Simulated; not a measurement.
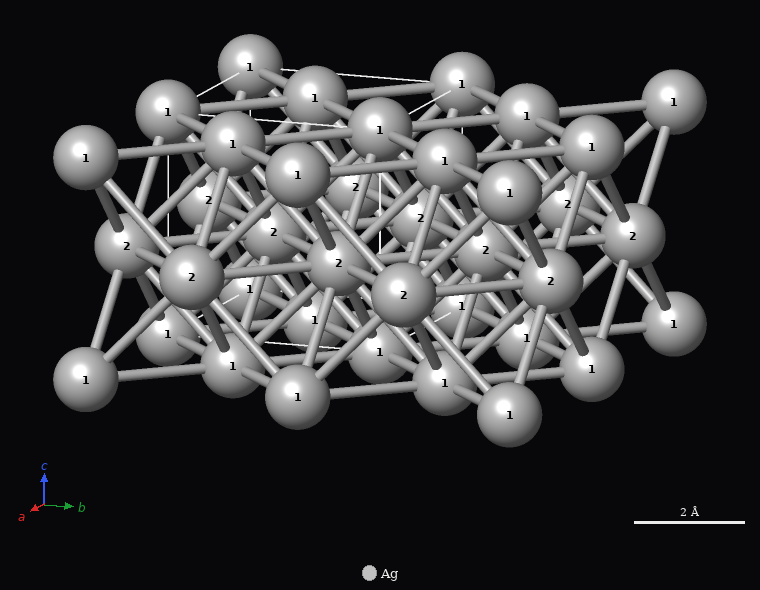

**Figure 1.** The structure as given in the input (ball-and-stick view of the cell 2 times as large as that of the calculation, set on its symmetry axes, repeated 2 × 2 × 1, seen slightly off an axis; atoms are numbered from 1 in the order of the input). Near neighbours in the crystal (not all of them lie inside the picture): Ag has 12 Ag at 2.93 Å.

Ag: single-point calculation

Ag (Fm-3m, 2 atoms in the cell), set up with DFT, PBE, plane waves, PAW.

The input
```yaml
crystal:
  lattice:
    - [-2.0742206004, 2.0742206004, 0.0]
    - [0.0, 0.0, 4.1484412008]
    - [2.0742206004, 2.0742206004, 0.0]
  atoms:
    - { symbol: Ag, position: [0.0, 0.0, 0.0] }
    - { symbol: Ag, position: [0.5, 0.5, 0.5] }
kpoints:
  mp_grid: { grid: [14, 10, 14] }
scf:
  max_iter: 50
hamiltonian:
  xc: pbe
  pseudopotentials: { kind: paw }
output:
  forces: true
  stress: true
  eigenvalues: true
```

Hardware: 2 threads of Intel Xeon (Granite Rapids), 64 GiB of memory available, shared host.

Run as:
```bash
dft run input.yaml --threads 2 --pin off --max-ram 4096MiB --backend cpu --events-out ev --progress --plain --runs-dir out
```

Output
```
Error: YAML parse error: `scf.occupations.method` is required: fixed only where the cell keeps a band gap throughout the run, explicit beside scf.occupations.values (under evaluate: without them), else a smearing such as fermi_dirac (scf.occupations.width is optional; its entry in the input reference gives the default)
```

Outcome

| quantity | value |
| --- | --- |
| outcome | refused by the program |
| space group (tolerance 0.01 Å) | Fm-3m (225) |

What went wrong

A setting was made wrong on purpose: no occupation method (`scf.occupations`). The program refused the input: “YAML parse error: `scf.occupations.method` is required: fixed only where the cell keeps a band gap throughout the run, explicit beside scf.occupations.values (under evaluate: without them), else a smearing such as fermi_dirac (scf.occupations.width is optional; its entry in the input reference gives the default)”

Cost: the run behind this (2 atoms in its input) lasted 0.03 s of wall time on 2 threads of Intel Xeon 6975P-C (Granite Rapids). The machine was shared, so the time is rough. The program was a development build.
